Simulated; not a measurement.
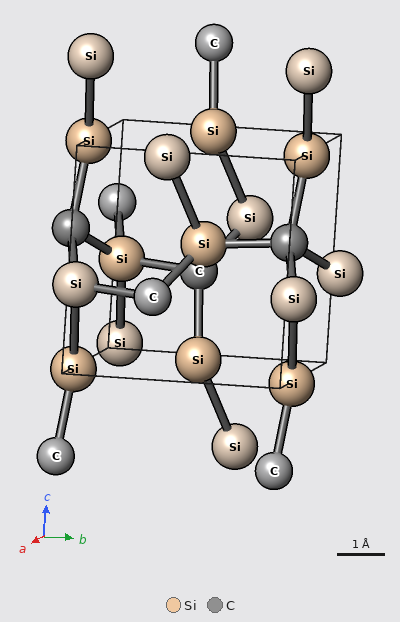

The structure (ball-and-stick view of the cell of the calculation, seen slightly off an axis; neighbours outside the cell are drawn fainter). Near neighbours in the crystal (not all of them lie inside the picture): Si has 3 C at 1.89 to 1.90 Å and 1 Si at 2.44 Å; Si has 1 C at 1.94 Å and 1 Si at 2.44 Å; C has 4 Si at 1.89 to 1.94 Å.

# Single-point calculation, with input and output: Si2C

System: Si2C (6 atoms in the cell).
Method: DFT, PBE, plane waves, PAW, no spin polarisation.

The structure was built on a prototype by a generator; it need not be a known phase.

Input
```yaml
crystal:
  lattice:
    - [3.0519039241, 0.0, 0.0122596626]
    - [0.0, 5.0204894189, 0.0]
    - [-1.0198674716, 0.0, 4.8627337413]
  atoms:
    - { symbol: Si, position: [0.1780988928, 0.0721283363, 0.4155681485] }
    - { symbol: Si, position: [0.3362511696, 0.4835301686, 0.0183380824] }
    - { symbol: Si, position: [0.6637488304, 0.9835301686, 0.9816619176] }
    - { symbol: Si, position: [0.8219011072, 0.5721283363, 0.5844318515] }
    - { symbol: C, position: [0.2619008394, 0.4442465493, 0.3949221307] }
    - { symbol: C, position: [0.7380991606, 0.9442465493, 0.6050778693] }
basis:
  ecutwfc: 420
  ecutrho_ratio: 12
kpoints:
  mp_grid: { grid: [12, 8, 8] }
hamiltonian:
  xc: pbe
scf:
  occupations: { method: gaussian, width: 0.1 }
  mixing: { algorithm: msr1, beta: 0.9 }
output:
  forces: true
  eigenvalues: true
  stress: true
```

Machine: 1 thread of Intel Xeon (Granite Rapids), 176 GiB of memory available, shared host.

Launch command:
```bash
dft run input.yaml --threads 1 --pin off --max-ram 2560MiB --backend cpu --events-out ev --progress --plain --runs-dir out
```

The program's output
```
Engine: dft, x86_64-unknown-linux-gnu
Pseudopotentials: kind: paw
Pseudopotential: Si, paw, valence charge 4, recommended cutoff 420 eV (normal), Si.paw
Pseudopotential: C, paw, valence charge 4, recommended cutoff 420 eV (normal), C.paw
Functional definition: PBE
  parameter kappa = 0.804
  parameter beta = 0.06672455060314922
  exchange = pbe_x(kappa = kappa, mu = beta*pi^2/3)
  correlation = pbe_c(beta = beta)
Crystal: 6 atoms, lattice volume = 74.570 Å³
Basis set: ecut = 420 eV, 1463 PW (Γ), exchange–correlation on 72×120×120 points (8 copies of the dense FFT grid, shifted against one another)
Bands: 18, of which v1, the nominal top of the filled ones, is band 12 counted from 1 (11 counted from 0)
Symmetry: 2 space group operations
Space group: P21 (ITA 4), of the structure as read, at distance tolerance 4.2e-5 Å
k-points: 250 of 768 (time reversal used)
Non-local potential: Si, projectors of the file, l = 0: 2, l = 1: 2, l = 2: 2
Non-local potential: C, projectors of the file, l = 0: 2, l = 1: 2, l = 2: 1
PAW form: soft (Blöchl's): semilocal exchange-correlation on the pseudo side does not see the compensation charge
PAW one-centre angular grid: Si, 110 points (default); XC on 64 Gauss nodes
PAW one-centre angular grid: C, 110 points (default); XC on 64 Gauss nodes
Initial density: superposition of atomic densities (neutral atoms: chi_scale 0, normalization atom), corrected by the library's trained network
Initial wavefunctions: pseudopotential atomic-orbital guess
Functional: x = pbe(κ = 0.804, μ = 0.2195149727645171), c = pbe(β = 0.06672455060314922)
SCF iter   1: F=—  HF=-3043.069788 eV  |F-HF|=—  |Δ(HF+E_count)|=         —  Δρ=3.79e-3  dr2=1.01e-2  ethr=1.77e-3  ⟨swp⟩=6.0  Hψ=27259  notcnv=0
preconditioner: auto → Kerker (q_TF=auto, 2.259 Å⁻¹)  [metal: Δε(μ)=0.021 eV  Ē_g=9.810 eV  σ=0.100 eV  W_gap=0.12  n_scr=12 (ndim 8)  ℏωp=21.1 eV  f_vac=0.000  D(μ)=0.78/eV (n_scr^D=4)]
SCF iter   2: F=—  HF=-3043.069278 eV  |F-HF|=—  |Δ(HF+E_count)|=   5.09e-4  Δρ=1.21e-3  dr2=1.47e-3  ethr=4.21e-5  ⟨swp⟩=2.0  Hψ=9327  notcnv=0
SCF iter   3: F=—  HF=-3043.069023 eV  |F-HF|=—  |Δ(HF+E_count)|=   2.56e-4  Δρ=5.21e-4  dr2=2.26e-4  ethr=6.11e-6  ⟨swp⟩=2.1  Hψ=6753  notcnv=0
SCF iter   4: F=—  HF=-3043.068968 eV  |F-HF|=—  |Δ(HF+E_count)|=   5.45e-5  Δρ=9.45e-5  dr2=7.69e-6  ethr=9.40e-7  ⟨swp⟩=2.1  Hψ=6915  notcnv=0
SCF iter   5: F=—  HF=-3043.068971 eV  |F-HF|=—  |Δ(HF+E_count)|=   2.92e-6  Δρ=1.86e-5  dr2=4.80e-7  ethr=3.21e-8  ⟨swp⟩=2.5  Hψ=6984  notcnv=0
SCF iter   6: F=-3043.068971 eV  HF=-3043.068971 eV  |F-HF|=6.97e-10  |Δ(HF+E_count)|=   3.78e-8  Δρ=3.59e-6  dr2=1.06e-8  ethr=4.17e-10  ⟨swp⟩=8.7  Hψ=22775  notcnv=0
SCF 1 converged in 6 iterations: F = -3043.068971 eV  dr2 = 1.06e-8
  greatest PAW one-centre occupation: 0.654 electrons in one spin orbital (limit 2), on the C atom at site 5 (counted from 0), in its partial waves of l = 0
SCF converged after 6 iterations
Free energy (F): -3043.068971 eV
Harris-Foulkes:  -3043.068971 eV  (|F-HF|=6.97e-10)
Internal energy: -3043.065074 eV  (E = F + TS)
E sigma→0 (E₀):  -3043.067023 eV
Entropy (-TS):   -0.003897 eV (-0.649 meV/atom)
Fermi energy:    10.113866 eV
--- Per-component energies (eV) ---
  E_band       = 81.287180
  E_kinetic    = 347.910520
  E_local      = -277.429629  (includes V_loc(G=0)·N_el)
  E_nonlocal   = 154.590268
  E_hartree    = 94.678223
  E_xc         = -320.616520
  E_vxc        = -311.262996  (∫ρ·V_xc dr)
  E_paw        = -2248.221334  (= ΣΔE_a)
  E_vpaw       = -21.877011  (= ΣTr[D̂ρ^β])
  E_aug_tail   = 0.000000  (compensation charges beyond the density's cutoff)
  E_ewald      = -793.976603
  E_smearing   = -0.003897  (= −TS)
  E_closure    = 0.000000  (closes the sum)
  Σ components = -3043.068971   (vs F -3043.068971, Δ=0.00e0)
--- Forces (eV/Å), atoms counted from 1 ---
  atom   1  Si    -0.00085803    -0.00067607     0.00015806
  atom   2  Si    -0.00047183     0.00090451    -0.00378374
  atom   3  Si     0.00047183     0.00090451     0.00378374
  atom   4  Si     0.00085803    -0.00067607    -0.00015806
  atom   5  C     -0.00114697    -0.00023533     0.00245278
  atom   6  C      0.00114697    -0.00023533    -0.00245278
  max |Σ_I F_I| component: 1.38e-5 eV/Å
--- Stress (GPa, compression-positive) ---
       -0.007063      -0.000000      -0.003004
       -0.000000       0.045769       0.000000
       -0.003005       0.000000       0.014589
  P = ⅓ Tr σ = 0.0178 GPa (0.178 kbar)
--- Band table (eV; the first three rows and the last of 250) ---
  k-point 0: bands = ["-6.0364", "-2.7484", "0.2192", "0.4781", "2.3833", "4.1317", "4.7104", "6.3676", "6.8688", "6.8800", "8.0353", "11.5731", "11.9522", "13.2384", "13.6978", "14.6885", "15.4594", "16.3862"]
  k-point 1: bands = ["-5.9823", "-2.7805", "-0.3827", "0.8586", "2.8407", "3.4101", "5.5669", "5.8310", "6.6103", "7.6804", "8.0541", "11.3450", "12.0504", "13.2430", "13.7272", "14.6470", "15.3163", "15.9302"]
  k-point 2: bands = ["-5.8366", "-2.9169", "-0.9485", "1.1361", "2.4848", "4.0246", "5.1542", "6.3275", "6.9507", "8.0235", "8.4627", "10.7433", "12.2166", "12.8122", "14.0406", "14.1606", "15.2452", "15.6440"]
  k-point 249: bands = ["-2.5372", "-2.5372", "0.3179", "0.3179", "2.5072", "2.5072", "3.9922", "3.9922", "7.1361", "7.1361", "8.0974", "8.0974", "11.5137", "11.5137", "12.8712", "12.8712", "14.1469", "14.1469"]
```

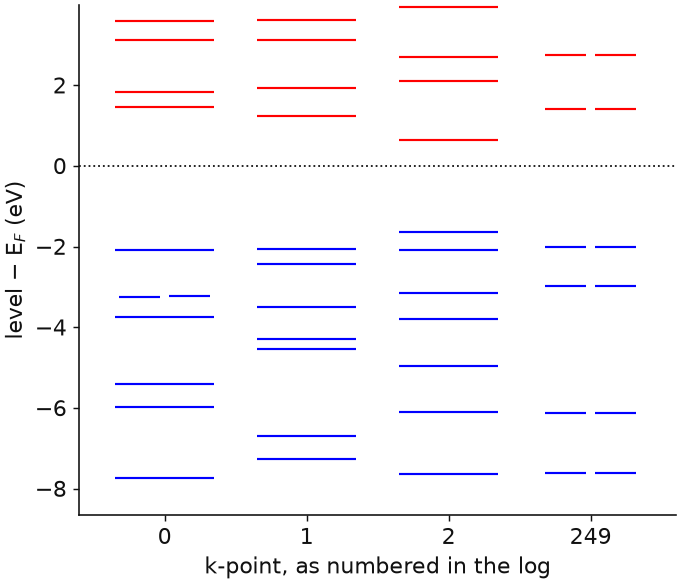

Kohn–Sham levels near the Fermi level (dotted) at the few k-points that the log prints; levels within 0.02 eV of each other stand side by side. The system is metallic on the full mesh.

Results in brief

| quantity | value |
| --- | --- |
| outcome | converged |
| space group (tolerance 0.01 Å) | P2₁ (4) |
| electrons treated | 24 |
| free energy | −3043.0690 eV |
| Fermi energy | 10.114 eV |
| gap on the k-point mesh | none (metallic) |
| pressure | 0.02 GPa |
| largest force (length of the vector) | 0.004 eV/Å |
| wall time | 27 s |
| peak memory | 0.64 GiB |

Notes

Settings chosen away from the usual ones: basis.ecutrho_ratio set to 12; scf.mixing.algorithm set to msr1; scf.mixing.beta set to 0.9.
